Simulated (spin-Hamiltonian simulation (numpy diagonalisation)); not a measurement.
# Tl²⁺: spin levels against field

Levels of a spin Hamiltonian for Tl²⁺ (an ion with a single 6s electron) with the field along y. Spin S = 1/2; g = 1.9970; A⊥(²⁰⁵Tl) = 116200 MHz and A∥(²⁰⁵Tl) = 115300 MHz.

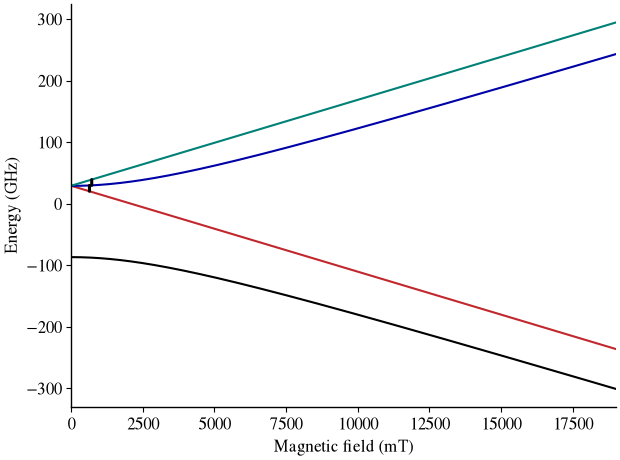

The diagram has 4 levels: 2S + 1 = 2 for the electron spin times 2I + 1 = 2 for the ²⁰⁵Tl nucleus. At zero field they fall into three groups between 0 and 116000 MHz above the lowest. The splitting comes from the hyperfine coupling alone. Short strokes mark the allowed transitions at 9.4 GHz: 639.8 mT and 719.1 mT. Towards strong fields the slopes approach ±g μ_B/2h = ±14.0 GHz/T. Within each bundle neighbouring levels end up about |A|/2 = 58100 MHz apart, with A the hyperfine coupling along y.

Unless a measurement is named, the values are calculated.
